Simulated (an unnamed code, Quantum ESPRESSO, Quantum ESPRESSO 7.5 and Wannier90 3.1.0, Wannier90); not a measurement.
## zigzag Os chain, bond 2.28 Å, width 1.2 Å: Wannier functions and conductance

How many channels does the wire offer, and does a small Wannier basis get them right? The wire: zigzag Os chain, bond 2.28 Å, width 1.2 Å.

Method: plane-wave DFT, LDA, GBRV ultrasoft pseudopotentials (cross-check by the unnamed code with PAW datasets), in Quantum ESPRESSO 7.5 and Wannier90 3.1.0.

### Step 1. The starting structure

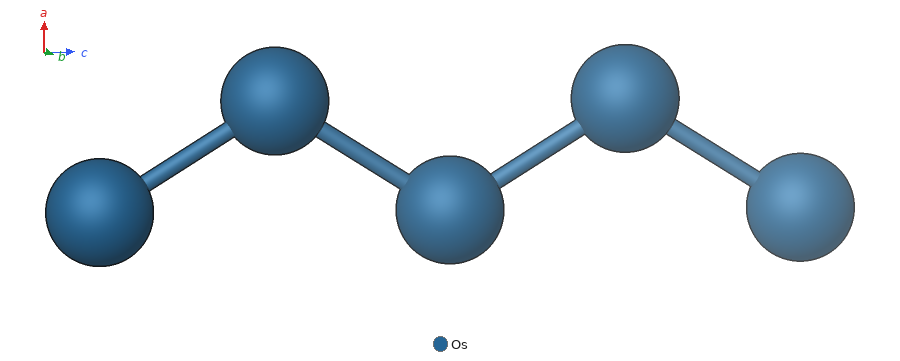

Start, viewed from the side, with the c axis across the page; osmium blue. 1×1×2 cells are drawn. Some periodic images of atoms are drawn too.

The cell holds 2 atoms: 2 Os. Its edges and angles: a = 9.000 Å, b = 8.000 Å, c = 3.877 Å, α = 90.0°, β = 90.0°, γ = 90.0°. Vacuum lies along a and b. The structure's axis is c.

Structure file:

```cif
data_structure
_symmetry_space_group_name_H-M 'P 1'
_symmetry_Int_Tables_number 1
_cell_length_a 9.0000
_cell_length_b 8.0000
_cell_length_c 3.8773
_cell_angle_alpha 90.000
_cell_angle_beta 90.000
_cell_angle_gamma 90.000
_cell_volume 279.17
loop_
_atom_site_label
_atom_site_type_symbol
_atom_site_fract_x
_atom_site_fract_y
_atom_site_fract_z
_atom_site_occupancy
Os1 Os 0.93333 0.00000 0.00000 1
Os2 Os 0.06667 0.00000 0.50000 1
```

### Step 2. Self-consistent run

Input file scf.in:

```
&control
  prefix = 'scf'
  outdir = './out'
  pseudo_dir = './pseudo'
  calculation = 'scf'
  tprnfor = .true.
/
&system
  ibrav = 0
  nat = 2
  ntyp = 1
  ecutwfc = 34
  ecutrho = 170
  occupations = 'smearing'
  smearing = 'mv'
  degauss = 0.005
/
&electrons
  conv_thr = 1e-07
  mixing_beta = 0.4
  electron_maxstep = 120
  mixing_mode = 'local-TF'
/
ATOMIC_SPECIES
  Os  190.2300  os_lda_v1.2.uspp.F.UPF
CELL_PARAMETERS angstrom
  9.00000000000000 0.00000000000000 0.00000000000000
  0.00000000000000 8.00000000000000 0.00000000000000
  0.00000000000000 0.00000000000000 3.87731866113684
ATOMIC_POSITIONS crystal
  Os  -0.066666666700 0.000000000000 0.000000000000
  Os  0.066666666700 0.000000000000 0.500000000000
K_POINTS automatic
  1 1 20 0 0 0
```

Started as:

```sh
$ OMP_NUM_THREADS=1 mpirun -n 2 pw.x -nk 1 -in scf.in > scf.out
```

The log of the run:

```text
Program PWSCF v.7.5 starts
[citation notice left out]

     Parallel version (MPI & OpenMP), running on       2 processor cores
     Number of MPI processes:                 2
     Threads/MPI process:                     1

     MPI processes distributed on     1 nodes
[...]
Current dimensions of program PWSCF are:
     Max number of different atomic species (ntypx) = 10
     Max number of k-points (npk) =  40000
     Max angular momentum in pseudopotentials (lmaxx) =  4
     Message from routine setup:
     using ibrav=0 with symmetry is DISCOURAGED, use correct ibrav instead

     R & G space division:  proc/nbgrp/npool/nimage =       2
     Subspace diagonalization in iterative solution of the eigenvalue problem:
     a serial algorithm will be used

     Parallelization info
     --------------------
     sticks:   dense  smooth     PW     G-vecs:    dense   smooth      PW
     Min        1744    1393    399                35277    25244    3896
     Max        1745    1394    400                35278    25245    3897
     Sum        3489    2787    799                70555    50489    7793

     Using Slab Decomposition

     bravais-lattice index     =            0
     lattice parameter (alat)  =      17.0075  a.u.
     unit-cell volume          =    1883.9119 (a.u.)^3
     number of atoms/cell      =            2
     number of atomic types    =            1
     number of electrons       =        32.00
     number of Kohn-Sham states=           20
     kinetic-energy cutoff     =      34.0000  Ry
     charge density cutoff     =     170.0000  Ry
     scf convergence threshold =      1.0E-07
     mixing beta               =       0.4000
     number of iterations used =            8  local-TF  mixing
     Exchange-correlation= SLA  PZ   NOGX NOGC
                           (   1   1   0   0   0   0   0)

     celldm(1)=  17.007535  celldm(2)=   0.000000  celldm(3)=   0.000000
     celldm(4)=   0.000000  celldm(5)=   0.000000  celldm(6)=   0.000000

     crystal axes: (cart. coord. in units of alat)
               a(1) = (   1.000000   0.000000   0.000000 )
               a(2) = (   0.000000   0.888889   0.000000 )
               a(3) = (   0.000000   0.000000   0.430813 )

     reciprocal axes: (cart. coord. in units 2 pi/alat)
               b(1) = (  1.000000  0.000000  0.000000 )
               b(2) = (  0.000000  1.125000  0.000000 )
               b(3) = (  0.000000  0.000000  2.321192 )

     PseudoPot. # 1 for Os read from file:
     ./pseudo/os_lda_v1.2.uspp.F.UPF
     Pseudo is Ultrasoft + core correction, Zval = 16.0
     Generated by new atomic code, or converted to UPF format
     Using radial grid of  983 points,  8 beta functions with:
                l(1) =   0
                l(2) =   0
                l(3) =   1
                l(4) =   1
                l(5) =   2
                l(6) =   2
                l(7) =   3
                l(8) =   3
     Q(r) pseudized with  8 coefficients,  rinner =    1.150   1.150   1.150
                                                       1.150   1.150   1.150
                                                       1.150

     atomic species   valence    mass     pseudopotential
     Os               16.00   190.23000     Os( 1.00)

      8 Sym. Ops., with inversion, found ( 4 have fractional translation)

   Cartesian axes

     site n.     atom                  positions (alat units)
         1        Os     tau(   1) = (  -0.0666667   0.0000000   0.0000000  )
         2        Os     tau(   2) = (   0.0666667   0.0000000   0.2154066  )

     number of k points=    11  Marzari-Vanderbilt smearing, width (Ry)=  0.0050
                       cart. coord. in units 2pi/alat
        k(    1) = (   0.0000000   0.0000000   0.0000000), wk =   0.1000000
        k(    2) = (   0.0000000   0.0000000   0.1160596), wk =   0.2000000
        k(    3) = (   0.0000000   0.0000000   0.2321192), wk =   0.2000000
        k(    4) = (   0.0000000   0.0000000   0.3481788), wk =   0.2000000
        k(    5) = (   0.0000000   0.0000000   0.4642383), wk =   0.2000000
        k(    6) = (   0.0000000   0.0000000   0.5802979), wk =   0.2000000
        k(    7) = (   0.0000000   0.0000000   0.6963575), wk =   0.2000000
        k(    8) = (   0.0000000   0.0000000   0.8124171), wk =   0.2000000
        k(    9) = (   0.0000000   0.0000000   0.9284767), wk =   0.2000000
        k(   10) = (   0.0000000   0.0000000   1.0445363), wk =   0.2000000
        k(   11) = (   0.0000000   0.0000000  -1.1605959), wk =   0.1000000

     Dense  grid:    70555 G-vectors     FFT dimensions: (  72,  64,  32)

     Smooth grid:    50489 G-vectors     FFT dimensions: (  64,  60,  30)

     Estimated max dynamical RAM per process >     338.00 MB

     Estimated total dynamical RAM >     675.99 MB

     Check: negative core charge=   -0.000002

     Initial potential from superposition of free atoms

     starting charge      30.9999, renormalised to      32.0000

     negative rho (up, down):  3.497E-01 0.000E+00
     Starting wfcs are   26 randomized atomic wfcs

     total cpu time spent up to now is        1.0 secs

     per-process dynamical memory:    40.1 Mb

     Self-consistent Calculation

     iteration #  1     ecut=    34.00 Ry     beta= 0.40
     Davidson diagonalization with overlap
     ethr =  1.00E-02,  avg # of iterations =  2.0

     negative rho (up, down):  3.427E-01 0.000E+00

     total cpu time spent up to now is        2.7 secs

     total energy              =    -396.92624297 Ry
     estimated scf accuracy    <       0.35992247 Ry

     iteration #  2     ecut=    34.00 Ry     beta= 0.40
[...]
negative rho (up, down):  3.355E-01 0.000E+00

[...]
total energy              =    -396.80135766 Ry
     estimated scf accuracy    <       0.19284352 Ry

     iteration #  3     ecut=    34.00 Ry     beta= 0.40
[...]
negative rho (up, down):  3.368E-01 0.000E+00

[...]
total energy              =    -396.85826757 Ry
     estimated scf accuracy    <       0.02714105 Ry

     iteration #  4     ecut=    34.00 Ry     beta= 0.40
[...]
negative rho (up, down):  3.343E-01 0.000E+00

[...]
total energy              =    -396.86503636 Ry
     estimated scf accuracy    <       0.00248760 Ry

     iteration #  5     ecut=    34.00 Ry     beta= 0.40
[...]
negative rho (up, down):  3.322E-01 0.000E+00

[...]
total energy              =    -396.86471845 Ry
     estimated scf accuracy    <       0.00083749 Ry

     iteration #  6     ecut=    34.00 Ry     beta= 0.40
[...]
negative rho (up, down):  3.310E-01 0.000E+00

[...]
total energy              =    -396.86492266 Ry
     estimated scf accuracy    <       0.00009276 Ry

     iteration #  7     ecut=    34.00 Ry     beta= 0.40
[...]
negative rho (up, down):  3.305E-01 0.000E+00

[...]
total energy              =    -396.86489022 Ry
     estimated scf accuracy    <       0.00022721 Ry

     iteration #  8     ecut=    34.00 Ry     beta= 0.40
[...]
negative rho (up, down):  3.301E-01 0.000E+00

[...]
total energy              =    -396.86490592 Ry
     estimated scf accuracy    <       0.00001778 Ry

     iteration #  9     ecut=    34.00 Ry     beta= 0.40
[...]
negative rho (up, down):  3.301E-01 0.000E+00

[...]
total energy              =    -396.86490993 Ry
     estimated scf accuracy    <       0.00000021 Ry

     iteration # 10     ecut=    34.00 Ry     beta= 0.40
[...]
negative rho (up, down):  3.301E-01 0.000E+00

[...]
total energy              =    -396.86491012 Ry
     estimated scf accuracy    <       0.00000021 Ry

     iteration # 11     ecut=    34.00 Ry     beta= 0.40
[...]
negative rho (up, down):  3.301E-01 0.000E+00

[...]
End of self-consistent calculation

          k = 0.0000 0.0000 0.0000 (  6295 PWs)   bands (ev):

   -87.8623 -87.5966 -48.2628 -47.1937 -47.0260 -46.7175 -46.6941 -46.4894
    -6.7374  -5.3764  -4.9183  -4.8572  -3.8011  -3.1668  -2.5692  -1.3207
    -1.2304  -1.0728  -0.7218  -0.2884

          k = 0.0000 0.0000 0.1161 (  6299 PWs)   bands (ev):

   -87.8607 -87.5983 -48.2585 -47.2053 -47.0241 -46.7194 -46.6905 -46.4855
    -6.7081  -5.5114  -4.9272  -4.6968  -3.7933  -3.1990  -2.5364  -1.5565
    -1.3315  -0.7739  -0.6862  -0.3401

          k = 0.0000 0.0000 0.2321 (  6281 PWs)   bands (ev):

   -87.8559 -87.6032 -48.2453 -47.2386 -47.0185 -46.7251 -46.6798 -46.4751
    -6.6220  -5.7364  -4.9511  -4.3972  -3.7717  -3.2919  -2.4421  -1.9551
    -1.3652  -0.5767  -0.4504  -0.4437

          k = 0.0000 0.0000 0.3482 (  6283 PWs)   bands (ev):

   -87.8480 -87.6113 -48.2235 -47.2900 -47.0094 -46.7345 -46.6627 -46.4613
    -6.4865  -5.9450  -4.9817  -4.0725  -3.7436  -3.4352  -2.3347  -2.2973
    -1.4245  -0.5417  -0.3889  -0.1795

          k = 0.0000 0.0000 0.4642 (  6283 PWs)   bands (ev):

   -87.8372 -87.6223 -48.1929 -47.3552 -46.9968 -46.7472 -46.6401 -46.4475
    -6.3154  -6.1142  -5.0084  -3.7553  -3.7227  -3.6145  -2.6546  -2.1168
    -1.5094  -0.6182  -0.1201   0.0281

          k = 0.0000 0.0000 0.5803 (  6306 PWs)   bands (ev):

   -87.8239 -87.6360 -48.1539 -47.4299 -46.9813 -46.7631 -46.6133 -46.4368
    -6.2361  -6.1335  -5.0225  -3.8147  -3.7274  -3.4667  -2.8644  -1.9153
    -1.6194  -0.6762   0.1675   0.2284

[...]
the Fermi energy is    -1.6249 ev

!    total energy              =    -396.86491017 Ry
     estimated scf accuracy    <       0.00000002 Ry
     smearing contrib. (-TS)   =       0.00006093 Ry
     internal energy E=F+TS    =    -396.86497109 Ry

     The total energy is F=E-TS. E is the sum of the following terms:
     one-electron contribution =    -577.28066225 Ry
     hartree contribution      =     279.82943865 Ry
     xc contribution           =     -73.82445038 Ry
     ewald contribution        =     -25.58929711 Ry

     convergence has been achieved in  11 iterations

     negative rho (up, down):  3.301E-01 0.000E+00

     Forces acting on atoms (cartesian axes, Ry/au):

     atom    1 type  1   force =     0.05803648    0.00000000    0.00000000
     atom    2 type  1   force =    -0.05803648    0.00000000    0.00000000

     Total force =     0.082076     Total SCF correction =     0.000207

[...]
=------------------------------------------------------------------------------=
   JOB DONE.
=------------------------------------------------------------------------------=
```

Wall time 21 s (2 MPI ranks of Arm Neoverse V2, shared host); peak memory 0.74 GiB.

Numbers from this step:

- free energy: -5399.6222 eV
- Fermi energy: -1.625 eV

The program's own clock; routines nest. Time by routine:

```
     routine  wall time (s)  calls
       PWSCF          20.72      1
   electrons          19.21      1
     c_bands           8.49     11
     cegterg           7.77    121
       h_psi           6.15    457
    sum_band           5.49     11
        fftw           5.46  15450
    vloc_psi           5.11    457
        newd           4.28     12
     mix_rho           1.26     11
    init_run           0.88      1
      calbec           0.76    622
        ffts           0.66   1253
h_psi:calbec           0.51    457
```

The run needed 11 iterations to bring the estimated error under 1e-07 Ry; the largest force on any atom, held or free, is 1.49 eV/Å.

### Step 3. Full uniform mesh without symmetry

Wannier90 needs the states on a whole uniform mesh, listed point by point, without symmetry.

Input file nscf.in:

```
&control
  prefix = 'nscf'
  outdir = './out'
  pseudo_dir = './pseudo'
  calculation = 'nscf'
/
&system
  ibrav = 0
  nat = 2
  ntyp = 1
  ecutwfc = 34
  ecutrho = 170
  occupations = 'smearing'
  smearing = 'mv'
  degauss = 0.005
  nosym = .true.
  noinv = .true.
  nbnd = 40
/
&electrons
  conv_thr = 1e-09
  mixing_beta = 0.4
  electron_maxstep = 120
  mixing_mode = 'local-TF'
  diago_full_acc = .true.
/
ATOMIC_SPECIES
  Os  190.2300  os_lda_v1.2.uspp.F.UPF
CELL_PARAMETERS angstrom
  9.00000000000000 0.00000000000000 0.00000000000000
  0.00000000000000 8.00000000000000 0.00000000000000
  0.00000000000000 0.00000000000000 3.87731866113684
ATOMIC_POSITIONS crystal
  Os  -0.066666666700 0.000000000000 0.000000000000
  Os  0.066666666700 0.000000000000 0.500000000000
K_POINTS crystal
10
  0.0000000000 0.0000000000 0.0000000000 0.1
  0.0000000000 0.0000000000 0.1000000000 0.1
  0.0000000000 0.0000000000 0.2000000000 0.1
  0.0000000000 0.0000000000 0.3000000000 0.1
  0.0000000000 0.0000000000 0.4000000000 0.1
  0.0000000000 0.0000000000 0.5000000000 0.1
  0.0000000000 0.0000000000 0.6000000000 0.1
  0.0000000000 0.0000000000 0.7000000000 0.1
  0.0000000000 0.0000000000 0.8000000000 0.1
  0.0000000000 0.0000000000 0.9000000000 0.1
```

Started as:

```sh
$ cp -r out/scf.save out/nscf.save
$ cp out/scf.xml out/nscf.xml
$ OMP_NUM_THREADS=1 mpirun -n 2 pw.x -nk 1 -in nscf.in > nscf.out
```

The log of the run:

```text
[banner, memory and clock lines left out]
Program PWSCF v.7.5 starts
[citation notice left out]

[...]
bravais-lattice index     =            0
     lattice parameter (alat)  =      17.0075  a.u.
     unit-cell volume          =    1883.9119 (a.u.)^3
     number of atoms/cell      =            2
     number of atomic types    =            1
     number of electrons       =        32.00
     number of Kohn-Sham states=           40
     kinetic-energy cutoff     =      34.0000  Ry
     charge density cutoff     =     170.0000  Ry
     Exchange-correlation= SLA  PZ   NOGX NOGC
                           (   1   1   0   0   0   0   0)

[...]
PseudoPot. # 1 for Os read from file:
     ./pseudo/os_lda_v1.2.uspp.F.UPF
     Pseudo is Ultrasoft + core correction, Zval = 16.0
     Generated by new atomic code, or converted to UPF format
     Using radial grid of  983 points,  8 beta functions with:
                l(1) =   0
                l(2) =   0
                l(3) =   1
                l(4) =   1
                l(5) =   2
                l(6) =   2
                l(7) =   3
                l(8) =   3
     Q(r) pseudized with  8 coefficients,  rinner =    1.150   1.150   1.150
                                                       1.150   1.150   1.150
                                                       1.150

     atomic species   valence    mass     pseudopotential
     Os               16.00   190.23000     Os( 1.00)

     No symmetry found

[...]
number of k points=    10  Marzari-Vanderbilt smearing, width (Ry)=  0.0050
[...]
Dense  grid:    70555 G-vectors     FFT dimensions: (  72,  64,  32)

     Smooth grid:    50489 G-vectors     FFT dimensions: (  64,  60,  27)

     Check: negative core charge=   -0.000002

     The potential is recalculated from file :
     ./out/nscf.save/charge-density

     negative rho (up, down):  3.301E-01 0.000E+00
     Starting wfcs are   26 randomized atomic wfcs +   14 random wfcs

     Band Structure Calculation
     Davidson diagonalization with overlap

     ethr =  3.13E-12,  avg # of iterations = 62.2

     End of band structure calculation

          k = 0.0000 0.0000 0.0000 (  6295 PWs)   bands (ev):

   -87.8635 -87.5979 -48.2639 -47.1949 -47.0272 -46.7187 -46.6953 -46.4905
    -6.7381  -5.3773  -4.9191  -4.8581  -3.8019  -3.1677  -2.5701  -1.3215
    -1.2312  -1.0736  -0.7225  -0.2893   0.5310   2.3799   3.5550   4.7742
     4.8580   5.0826   5.4060   6.2303   7.1855   7.3470   8.5587   9.7787
     9.9561  10.1150  10.2349  10.3104  10.4792  10.7812  10.9140  11.5784

          k = 0.0000 0.0000 0.2321 (  6281 PWs)   bands (ev):

   -87.8571 -87.6045 -48.2464 -47.2398 -47.0197 -46.7263 -46.6810 -46.4762
    -6.6228  -5.7373  -4.9520  -4.3981  -3.7725  -3.2929  -2.4430  -1.9560
    -1.3661  -0.5774  -0.4513  -0.4446   0.8763   2.4440   3.6372   4.8362
     4.8867   5.1793   5.4521   5.4855   7.1930   7.4690   8.6911   9.3274
     9.3601  10.1908  10.2021  10.3078  10.3759  10.6016  10.8559  11.1420

[...]
the Fermi energy is    -1.6959 ev
     (compare with:    -1.6249 eV, computed in scf)

[...]
```

The job ended after 17 s (2 MPI ranks; peak memory 0.34 GiB).

Numbers from this step:

- Fermi energy: -1.696 eV

The program's own clock; routines nest. Time by routine:

```
     routine  wall time (s)  calls
       PWSCF          16.24      1
   electrons           15.6      1
     c_bands           15.6      1
     cegterg          15.07     35
       h_psi           9.01    667
    vloc_psi           7.46    667
        fftw           6.77  19816
     cdiaghg           0.92    632
h_psi:calbec           0.76    667
      calbec           0.76    667
  add_vuspsi           0.75    667
       s_psi           0.73    667
    init_run            0.5      1
        newd           0.37      1
```

(Continued in part 2 of 5.)

[Logs are printed without paths, hosts, clocks, repeated set-up lines and the standing remarks that a program may print on its own settings, such as how far it seeks lower states.]

[Hosts, paths, dates, database ids (printed as entryN), source tags and the programs' standing remarks are cut or masked in the printed files.]

[Maps of the electrostatic potential energy from the unnamed code leave out the sawtooth potential of an applied field or a dipole correction, so their vacuum need not be flat; planar profiles and work functions include it.]
